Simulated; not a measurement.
**Run report: SiNH$_{6}$ClO$_{2}$, molecular dynamics (part 1 of 4)**

SiNH$_{6}$ClO$_{2}$, computed with RKS BHLYP/def2-SVP.

It belongs to a series of runs on one base structure; here: dynamics from the highest image of the converged band. Figures and captions count atoms from 1; the log counts them from 0 in places.

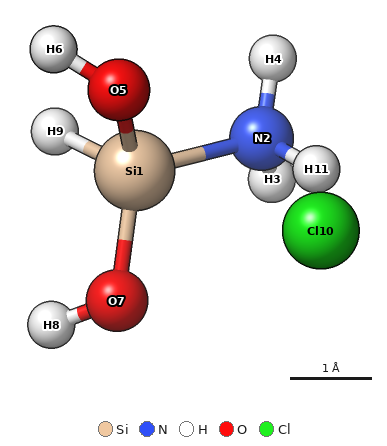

The input geometry (ball-and-stick view, seen at a tilt; atoms are numbered from 1 in the order of the input). Bond lengths as drawn: H–N 1.01 to 1.11 Å, H–O 0.95 Å, H–Si 1.49 Å, N–Si 1.84 Å and O–Si 1.63 Å.

### The input
```yaml
crystal:
  periodic: [false, false, false]
  atoms:
    - { symbol: Si, position_ang: [0.052949, 0.082202, 0.156909] }
    - { symbol: "N", position_ang: [0.195456, 0.25269, 1.985479] }
    - { symbol: H, position_ang: [-0.694674, 0.382163, 2.455149] }
    - { symbol: H, position_ang: [0.70573, -0.504349, 2.428429] }
    - { symbol: O, position_ang: [1.503877, -0.317866, -0.46957] }
    - { symbol: H, position_ang: [1.512405, -1.123458, -0.982026] }
    - { symbol: O, position_ang: [-0.945931, 1.231823, -0.424817] }
    - { symbol: H, position_ang: [-1.691898, 0.902134, -0.921332] }
    - { symbol: H, position_ang: [-0.744216, -1.174735, 0.061572] }
    - { symbol: Cl, position_ang: [1.539426, 2.410112, 0.936227] }
    - { symbol: H, position_ang: [0.788775, 1.190483, 1.982979] }
basis:
  gaussian: { orbitals: def2-SVP }
hamiltonian:
  xc: { name: BHLYP }
md:
  timestep: 0.5
  n_steps: 200
  ensemble: nve
  temperature: 300.0
  initial_velocities: maxwell_boltzmann
  seed: 4685
```

Machine: 4 threads of Arm Neoverse V2, 24 GiB of memory available, shared host.

Launch command:
```bash
dft run input.yaml --threads 4 --pin off --max-ram 5120MiB --backend cpu --events-out ev --progress --plain --runs-dir out
```

### Output
```
Engine: dft, aarch64-unknown-linux-gnu
Functional definition: BHLYP
  parameter a = 0.5
  exchange = (1 - a)*b88_x + a*exact_x
  correlation = lyp_c
1107 factors; integrals over basis functions are off by at most 3.7e-4 eV
mean field evaluation 1: about -26063.7480 eV, gradient 6.4e1 eV
mean field evaluation 2: about -26063.1978 eV, gradient 6.7e1 eV
mean field evaluation 4: about -26071.0453 eV, gradient 1.6e0 eV
mean field evaluation 8: about -26071.0791 eV, gradient 8.0e-2 eV
mean field evaluation 16: about -26071.0791 eV, gradient 4.0e-5 eV
mean field -26071.07912215 eV, -958.0944861268 hartree, gradient 4.0e-5 eV, S^2 0.000000; 0 other end points of the search recorded, 0 dependent functions left out
the calculation of the forces begins
reference -26071.07928107 eV, -958.0944919672 hartree; 30, 30 occupied and 78, 78 virtual orbitals, 1107 factors
md step     0: t =     0.00 fs  T =   300.0 K  F+E_penalty+E_count = -26071.07912215 eV  E_kin = 0.349002 eV  conserved = -26070.73012015 eV  (26 SCF iters)
these checks for a lower state are left out or cut short: starts, cluster_reference, orbital_swaps, neighbouring_geometries, increment
1107 factors; integrals over basis functions are off by at most 3.7e-4 eV
mean field -26071.07189575 eV, -958.0942205614 hartree, gradient 1.3e-5 eV, S^2 0.000000; 0 other end points of the search recorded, 0 dependent functions left out
the calculation of the forces begins
reference -26071.07205475 eV, -958.0942264046 hartree; 30, 30 occupied and 78, 78 virtual orbitals, 1107 factors
md step     1: t =     0.50 fs  T =   294.0 K  F+E_penalty+E_count = -26071.07189575 eV  E_kin = 0.341995 eV  conserved = -26070.72990079 eV  (32 SCF iters)
[... from here on the SCF iterations and repeated set-up lines of each step are left out, up to the last step ...]
md step     2: t =     1.00 fs  T =   278.2 K  F+E_penalty+E_count = -26071.05310842 eV  E_kin = 0.323620 eV  conserved = -26070.72948850 eV  (32 SCF iters)
md step     3: t =     1.50 fs  T =   257.8 K  F+E_penalty+E_count = -26071.02903735 eV  E_kin = 0.299960 eV  conserved = -26070.72907727 eV  (32 SCF iters)
md step     4: t =     2.00 fs  T =   238.3 K  F+E_penalty+E_count = -26071.00608383 eV  E_kin = 0.277270 eV  conserved = -26070.72881368 eV  (25 SCF iters)
md step     5: t =     2.50 fs  T =   223.2 K  F+E_penalty+E_count = -26070.98839385 eV  E_kin = 0.259621 eV  conserved = -26070.72877247 eV  (26 SCF iters)
md step     6: t =     3.00 fs  T =   212.9 K  F+E_penalty+E_count = -26070.97662843 eV  E_kin = 0.247677 eV  conserved = -26070.72895181 eV  (25 SCF iters)
md step     7: t =     3.50 fs  T =   205.2 K  F+E_penalty+E_count = -26070.96800284 eV  E_kin = 0.238731 eV  conserved = -26070.72927148 eV  (25 SCF iters)
md step     8: t =     4.00 fs  T =   196.0 K  F+E_penalty+E_count = -26070.95762264 eV  E_kin = 0.228048 eV  conserved = -26070.72957506 eV  (25 SCF iters)
md step     9: t =     4.50 fs  T =   181.7 K  F+E_penalty+E_count = -26070.94099947 eV  E_kin = 0.211333 eV  conserved = -26070.72966688 eV  (32 SCF iters)
md step    10: t =     5.00 fs  T =   161.3 K  F+E_penalty+E_count = -26070.91705525 eV  E_kin = 0.187639 eV  conserved = -26070.72941664 eV  (26 SCF iters)
md step    11: t =     5.50 fs  T =   138.4 K  F+E_penalty+E_count = -26070.88994906 eV  E_kin = 0.161046 eV  conserved = -26070.72890303 eV  (25 SCF iters)
md step    12: t =     6.00 fs  T =   119.7 K  F+E_penalty+E_count = -26070.86767495 eV  E_kin = 0.139229 eV  conserved = -26070.72844551 eV  (25 SCF iters)
md step    13: t =     6.50 fs  T =   110.7 K  F+E_penalty+E_count = -26070.85719534 eV  E_kin = 0.128812 eV  conserved = -26070.72838373 eV  (24 SCF iters)
md step    14: t =     7.00 fs  T =   112.3 K  F+E_penalty+E_count = -26070.85944576 eV  E_kin = 0.130685 eV  conserved = -26070.72876031 eV  (25 SCF iters)
md step    15: t =     7.50 fs  T =   119.9 K  F+E_penalty+E_count = -26070.86871450 eV  E_kin = 0.139436 eV  conserved = -26070.72927825 eV  (25 SCF iters)
md step    16: t =     8.00 fs  T =   126.7 K  F+E_penalty+E_count = -26070.87699073 eV  E_kin = 0.147403 eV  conserved = -26070.72958765 eV  (25 SCF iters)
md step    17: t =     8.50 fs  T =   128.7 K  F+E_penalty+E_count = -26070.87924412 eV  E_kin = 0.149694 eV  conserved = -26070.72955033 eV  (25 SCF iters)
md step    18: t =     9.00 fs  T =   125.9 K  F+E_penalty+E_count = -26070.87571117 eV  E_kin = 0.146455 eV  conserved = -26070.72925646 eV  (26 SCF iters)
md step    19: t =     9.50 fs  T =   121.9 K  F+E_penalty+E_count = -26070.87071635 eV  E_kin = 0.141827 eV  conserved = -26070.72888933 eV  (28 SCF iters)
md step    20: t =    10.00 fs  T =   121.4 K  F+E_penalty+E_count = -26070.86987800 eV  E_kin = 0.141262 eV  conserved = -26070.72861575 eV  (25 SCF iters)
md step    21: t =    10.50 fs  T =   128.0 K  F+E_penalty+E_count = -26070.87744908 eV  E_kin = 0.148909 eV  conserved = -26070.72853960 eV  (25 SCF iters)
md step    22: t =    11.00 fs  T =   142.6 K  F+E_penalty+E_count = -26070.89460545 eV  E_kin = 0.165910 eV  conserved = -26070.72869575 eV  (25 SCF iters)
md step    23: t =    11.50 fs  T =   163.2 K  F+E_penalty+E_count = -26070.91887811 eV  E_kin = 0.189833 eV  conserved = -26070.72904524 eV  (25 SCF iters)
md step    24: t =    12.00 fs  T =   185.1 K  F+E_penalty+E_count = -26070.94482456 eV  E_kin = 0.215358 eV  conserved = -26070.72946682 eV  (32 SCF iters)
md step    25: t =    12.50 fs  T =   203.1 K  F+E_penalty+E_count = -26070.96602013 eV  E_kin = 0.236252 eV  conserved = -26070.72976821 eV  (32 SCF iters)
md step    26: t =    13.00 fs  T =   213.5 K  F+E_penalty+E_count = -26070.97807637 eV  E_kin = 0.248317 eV  conserved = -26070.72975907 eV  (32 SCF iters)
md step    27: t =    13.50 fs  T =   216.7 K  F+E_penalty+E_count = -26070.98145295 eV  E_kin = 0.252055 eV  conserved = -26070.72939805 eV  (32 SCF iters)
md step    28: t =    14.00 fs  T =   217.5 K  F+E_penalty+E_count = -26070.98188509 eV  E_kin = 0.252983 eV  conserved = -26070.72890237 eV  (32 SCF iters)
md step    29: t =    14.50 fs  T =   222.0 K  F+E_penalty+E_count = -26070.98695605 eV  E_kin = 0.258310 eV  conserved = -26070.72864619 eV  (33 SCF iters)
md step    30: t =    15.00 fs  T =   233.5 K  F+E_penalty+E_count = -26071.00053228 eV  E_kin = 0.271695 eV  conserved = -26070.72883701 eV  (33 SCF iters)
md step    31: t =    15.50 fs  T =   249.6 K  F+E_penalty+E_count = -26071.01972907 eV  E_kin = 0.290417 eV  conserved = -26070.72931199 eV  (32 SCF iters)
md step    32: t =    16.00 fs  T =   264.4 K  F+E_penalty+E_count = -26071.03727056 eV  E_kin = 0.307562 eV  conserved = -26070.72970865 eV  (32 SCF iters)
md step    33: t =    16.50 fs  T =   272.6 K  F+E_penalty+E_count = -26071.04685966 eV  E_kin = 0.317072 eV  conserved = -26070.72978810 eV  (32 SCF iters)
md step    34: t =    17.00 fs  T =   272.8 K  F+E_penalty+E_count = -26071.04691392 eV  E_kin = 0.317353 eV  conserved = -26070.72956046 eV  (32 SCF iters)
md step    35: t =    17.50 fs  T =   267.7 K  F+E_penalty+E_count = -26071.04064076 eV  E_kin = 0.311454 eV  conserved = -26070.72918713 eV  (32 SCF iters)
md step    36: t =    18.00 fs  T =   262.0 K  F+E_penalty+E_count = -26071.03367534 eV  E_kin = 0.304830 eV  conserved = -26070.72884514 eV  (32 SCF iters)
md step    37: t =    18.50 fs  T =   260.2 K  F+E_penalty+E_count = -26071.03131071 eV  E_kin = 0.302654 eV  conserved = -26070.72865661 eV  (32 SCF iters)
md step    38: t =    19.00 fs  T =   264.6 K  F+E_penalty+E_count = -26071.03649896 eV  E_kin = 0.307822 eV  conserved = -26070.72867680 eV  (28 SCF iters)
md step    39: t =    19.50 fs  T =   275.1 K  F+E_penalty+E_count = -26071.04892107 eV  E_kin = 0.320023 eV  conserved = -26070.72889826 eV  (31 SCF iters)
md step    40: t =    20.00 fs  T =   288.7 K  F+E_penalty+E_count = -26071.06513103 eV  E_kin = 0.335886 eV  conserved = -26070.72924473 eV  (31 SCF iters)
md step    41: t =    20.50 fs  T =   301.1 K  F+E_penalty+E_count = -26071.07984772 eV  E_kin = 0.350282 eV  conserved = -26070.72956587 eV  (31 SCF iters)
md step    42: t =    21.00 fs  T =   308.3 K  F+E_penalty+E_count = -26071.08838066 eV  E_kin = 0.358707 eV  conserved = -26070.72967392 eV  (31 SCF iters)
md step    43: t =    21.50 fs  T =   309.5 K  F+E_penalty+E_count = -26071.08950652 eV  E_kin = 0.360050 eV  conserved = -26070.72945645 eV  (31 SCF iters)
md step    44: t =    22.00 fs  T =   307.7 K  F+E_penalty+E_count = -26071.08701542 eV  E_kin = 0.357990 eV  conserved = -26070.72902541 eV  (31 SCF iters)
md step    45: t =    22.50 fs  T =   308.7 K  F+E_penalty+E_count = -26071.08784737 eV  E_kin = 0.359123 eV  conserved = -26070.72872438 eV  (31 SCF iters)
md step    46: t =    23.00 fs  T =   316.4 K  F+E_penalty+E_count = -26071.09693395 eV  E_kin = 0.368059 eV  conserved = -26070.72887469 eV  (30 SCF iters)
md step    47: t =    23.50 fs  T =   329.3 K  F+E_penalty+E_count = -26071.11252865 eV  E_kin = 0.383065 eV  conserved = -26070.72946342 eV  (30 SCF iters)
md step    48: t =    24.00 fs  T =   340.7 K  F+E_penalty+E_count = -26071.12643384 eV  E_kin = 0.396293 eV  conserved = -26070.73014128 eV  (30 SCF iters)
md step    49: t =    24.50 fs  T =   342.7 K  F+E_penalty+E_count = -26071.12916806 eV  E_kin = 0.398654 eV  conserved = -26070.73051397 eV  (30 SCF iters)
md step    50: t =    25.00 fs  T =   331.4 K  F+E_penalty+E_count = -26071.11590744 eV  E_kin = 0.385523 eV  conserved = -26070.73038458 eV  (30 SCF iters)
md step    51: t =    25.50 fs  T =   309.3 K  F+E_penalty+E_count = -26071.08956224 eV  E_kin = 0.359782 eV  conserved = -26070.72978019 eV  (30 SCF iters)
md step    52: t =    26.00 fs  T =   284.9 K  F+E_penalty+E_count = -26071.06031109 eV  E_kin = 0.331409 eV  conserved = -26070.72890181 eV  (30 SCF iters)
md step    53: t =    26.50 fs  T =   270.1 K  F+E_penalty+E_count = -26071.04230275 eV  E_kin = 0.314214 eV  conserved = -26070.72808851 eV  (30 SCF iters)
md step    54: t =    27.00 fs  T =   275.6 K  F+E_penalty+E_count = -26071.04829830 eV  E_kin = 0.320572 eV  conserved = -26070.72772642 eV  (25 SCF iters)
md step    55: t =    27.50 fs  T =   305.8 K  F+E_penalty+E_count = -26071.08382825 eV  E_kin = 0.355777 eV  conserved = -26070.72805100 eV  (25 SCF iters)
md step    56: t =    28.00 fs  T =   356.6 K  F+E_penalty+E_count = -26071.14378177 eV  E_kin = 0.414813 eV  conserved = -26070.72896840 eV  (31 SCF iters)
md step    57: t =    28.50 fs  T =   415.9 K  F+E_penalty+E_count = -26071.21391989 eV  E_kin = 0.483839 eV  conserved = -26070.73008109 eV  (27 SCF iters)
md step    58: t =    29.00 fs  T =   469.4 K  F+E_penalty+E_count = -26071.27692380 eV  E_kin = 0.546020 eV  conserved = -26070.73090358 eV  (31 SCF iters)
md step    59: t =    29.50 fs  T =   506.0 K  F+E_penalty+E_count = -26071.31977783 eV  E_kin = 0.588662 eV  conserved = -26070.73111577 eV  (30 SCF iters)
md step    60: t =    30.00 fs  T =   522.6 K  F+E_penalty+E_count = -26071.33867634 eV  E_kin = 0.607954 eV  conserved = -26070.73072244 eV  (30 SCF iters)
md step    61: t =    30.50 fs  T =   523.4 K  F+E_penalty+E_count = -26071.33896716 eV  E_kin = 0.608906 eV  conserved = -26070.73006101 eV  (30 SCF iters)
md step    62: t =    31.00 fs  T =   516.2 K  F+E_penalty+E_count = -26071.33010561 eV  E_kin = 0.600521 eV  conserved = -26070.72958496 eV  (30 SCF iters)
md step    63: t =    31.50 fs  T =   506.7 K  F+E_penalty+E_count = -26071.31894935 eV  E_kin = 0.589436 eV  conserved = -26070.72951367 eV  (31 SCF iters)
md step    64: t =    32.00 fs  T =   495.8 K  F+E_penalty+E_count = -26071.30648458 eV  E_kin = 0.576803 eV  conserved = -26070.72968175 eV  (31 SCF iters)
md step    65: t =    32.50 fs  T =   481.7 K  F+E_penalty+E_count = -26071.29013509 eV  E_kin = 0.560377 eV  conserved = -26070.72975764 eV  (31 SCF iters)
md step    66: t =    33.00 fs  T =   463.4 K  F+E_penalty+E_count = -26071.26860976 eV  E_kin = 0.539054 eV  conserved = -26070.72955615 eV  (32 SCF iters)
md step    67: t =    33.50 fs  T =   443.3 K  F+E_penalty+E_count = -26071.24478248 eV  E_kin = 0.515653 eV  conserved = -26070.72912961 eV  (32 SCF iters)
md step    68: t =    34.00 fs  T =   426.7 K  F+E_penalty+E_count = -26071.22505841 eV  E_kin = 0.496398 eV  conserved = -26070.72865993 eV  (32 SCF iters)
md step    69: t =    34.50 fs  T =   419.8 K  F+E_penalty+E_count = -26071.21664854 eV  E_kin = 0.488320 eV  conserved = -26070.72832864 eV  (25 SCF iters)
md step    70: t =    35.00 fs  T =   426.7 K  F+E_penalty+E_count = -26071.22470711 eV  E_kin = 0.496451 eV  conserved = -26070.72825648 eV  (25 SCF iters)
md step    71: t =    35.50 fs  T =   448.6 K  F+E_penalty+E_count = -26071.25037262 eV  E_kin = 0.521876 eV  conserved = -26070.72849639 eV  (30 SCF iters)
md step    72: t =    36.00 fs  T =   482.1 K  F+E_penalty+E_count = -26071.28992683 eV  E_kin = 0.560887 eV  conserved = -26070.72903962 eV  (30 SCF iters)
md step    73: t =    36.50 fs  T =   520.3 K  F+E_penalty+E_count = -26071.33504244 eV  E_kin = 0.605237 eV  conserved = -26070.72980538 eV  (30 SCF iters)
md step    74: t =    37.00 fs  T =   553.3 K  F+E_penalty+E_count = -26071.37424608 eV  E_kin = 0.643625 eV  conserved = -26070.73062131 eV  (30 SCF iters)
md step    75: t =    37.50 fs  T =   571.3 K  F+E_penalty+E_count = -26071.39581768 eV  E_kin = 0.664595 eV  conserved = -26070.73122274 eV  (28 SCF iters)
md step    76: t =    38.00 fs  T =   567.9 K  F+E_penalty+E_count = -26071.39196407 eV  E_kin = 0.660640 eV  conserved = -26070.73132385 eV  (30 SCF iters)
md step    77: t =    38.50 fs  T =   543.5 K  F+E_penalty+E_count = -26071.36303649 eV  E_kin = 0.632267 eV  conserved = -26070.73076972 eV  (30 SCF iters)
md step    78: t =    39.00 fs  T =   507.0 K  F+E_penalty+E_count = -26071.31948559 eV  E_kin = 0.589801 eV  conserved = -26070.72968484 eV  (30 SCF iters)
md step    79: t =    39.50 fs  T =   473.6 K  F+E_penalty+E_count = -26071.27948283 eV  E_kin = 0.550990 eV  conserved = -26070.72849318 eV  (30 SCF iters)
md step    80: t =    40.00 fs  T =   459.3 K  F+E_penalty+E_count = -26071.26211890 eV  E_kin = 0.534352 eV  conserved = -26070.72776690 eV  (31 SCF iters)
md step    81: t =    40.50 fs  T =   473.4 K  F+E_penalty+E_count = -26071.27866953 eV  E_kin = 0.550741 eV  conserved = -26070.72792840 eV  (31 SCF iters)
md step    82: t =    41.00 fs  T =   513.7 K  F+E_penalty+E_count = -26071.32652700 eV  E_kin = 0.597617 eV  conserved = -26070.72890967 eV  (31 SCF iters)
md step    83: t =    41.50 fs  T =   567.6 K  F+E_penalty+E_count = -26071.39046017 eV  E_kin = 0.660328 eV  conserved = -26070.73013255 eV  (31 SCF iters)
md step    84: t =    42.00 fs  T =   619.1 K  F+E_penalty+E_count = -26071.45117124 eV  E_kin = 0.720218 eV  conserved = -26070.73095286 eV  (30 SCF iters)
md step    85: t =    42.50 fs  T =   656.5 K  F+E_penalty+E_count = -26071.49488377 eV  E_kin = 0.763774 eV  conserved = -26070.73111004 eV  (30 SCF iters)
md step    86: t =    43.00 fs  T =   676.3 K  F+E_penalty+E_count = -26071.51753023 eV  E_kin = 0.786760 eV  conserved = -26070.73077025 eV  (30 SCF iters)
md step    87: t =    43.50 fs  T =   681.2 K  F+E_penalty+E_count = -26071.52268022 eV  E_kin = 0.792409 eV  conserved = -26070.73027082 eV  (30 SCF iters)
md step    88: t =    44.00 fs  T =   676.4 K  F+E_penalty+E_count = -26071.51670602 eV  E_kin = 0.786826 eV  conserved = -26070.72987955 eV  (30 SCF iters)
md step    89: t =    44.50 fs  T =   666.3 K  F+E_penalty+E_count = -26071.50477446 eV  E_kin = 0.775080 eV  conserved = -26070.72969408 eV  (30 SCF iters)
md step    90: t =    45.00 fs  T =   653.0 K  F+E_penalty+E_count = -26071.48933131 eV  E_kin = 0.759687 eV  conserved = -26070.72964401 eV  (30 SCF iters)
md step    91: t =    45.50 fs  T =   637.5 K  F+E_penalty+E_count = -26071.47113105 eV  E_kin = 0.741580 eV  conserved = -26070.72955061 eV  (30 SCF iters)
md step    92: t =    46.00 fs  T =   621.2 K  F+E_penalty+E_count = -26071.45187046 eV  E_kin = 0.722629 eV  conserved = -26070.72924186 eV  (31 SCF iters)
md step    93: t =    46.50 fs  T =   608.5 K  F+E_penalty+E_count = -26071.43659928 eV  E_kin = 0.707886 eV  conserved = -26070.72871286 eV  (31 SCF iters)
md step    94: t =    47.00 fs  T =   606.3 K  F+E_penalty+E_count = -26071.43353313 eV  E_kin = 0.705314 eV  conserved = -26070.72821896 eV  (27 SCF iters)
md step    95: t =    47.50 fs  T =   620.6 K  F+E_penalty+E_count = -26071.45009421 eV  E_kin = 0.721962 eV  conserved = -26070.72813199 eV  (31 SCF iters)
md step    96: t =    48.00 fs  T =   652.3 K  F+E_penalty+E_count = -26071.48744714 eV  E_kin = 0.758837 eV  conserved = -26070.72860997 eV  (31 SCF iters)
md step    97: t =    48.50 fs  T =   695.2 K  F+E_penalty+E_count = -26071.53824807 eV  E_kin = 0.808808 eV  conserved = -26070.72944035 eV  (31 SCF iters)
md step    98: t =    49.00 fs  T =   738.9 K  F+E_penalty+E_count = -26071.58978918 eV  E_kin = 0.859536 eV  conserved = -26070.73025355 eV  (30 SCF iters)
md step    99: t =    49.50 fs  T =   772.6 K  F+E_penalty+E_count = -26071.62957792 eV  E_kin = 0.898758 eV  conserved = -26070.73082013 eV  (30 SCF iters)
md step   100: t =    50.00 fs  T =   789.1 K  F+E_penalty+E_count = -26071.64906632 eV  E_kin = 0.917958 eV  conserved = -26070.73110839 eV  (30 SCF iters)
md step   101: t =    50.50 fs  T =   785.1 K  F+E_penalty+E_count = -26071.64447641 eV  E_kin = 0.913342 eV  conserved = -26070.73113465 eV  (30 SCF iters)
md step   102: t =    51.00 fs  T =   761.5 K  F+E_penalty+E_count = -26071.61667505 eV  E_kin = 0.885837 eV  conserved = -26070.73083764 eV  (30 SCF iters)
md step   103: t =    51.50 fs  T =   723.6 K  F+E_penalty+E_count = -26071.57186381 eV  E_kin = 0.841735 eV  conserved = -26070.73012853 eV  (31 SCF iters)
md step   104: t =    52.00 fs  T =   681.9 K  F+E_penalty+E_count = -26071.52237146 eV  E_kin = 0.793266 eV  conserved = -26070.72910520 eV  (31 SCF iters)
md step   105: t =    52.50 fs  T =   650.2 K  F+E_penalty+E_count = -26071.48460554 eV  E_kin = 0.756393 eV  conserved = -26070.72821271 eV  (31 SCF iters)
md step   106: t =    53.00 fs  T =   639.7 K  F+E_penalty+E_count = -26071.47222297 eV  E_kin = 0.744185 eV  conserved = -26070.72803836 eV  (31 SCF iters)
md step   107: t =    53.50 fs  T =   652.4 K  F+E_penalty+E_count = -26071.48774315 eV  E_kin = 0.758973 eV  conserved = -26070.72877016 eV  (31 SCF iters)
```

Run time: the BHLYP/def2-SVP dynamics run behind this (11 atoms in its input) took 5.1 min of wall time on 4 threads of Arm Neoverse V2. The machine was shared, so the time is rough. The program was a development build.
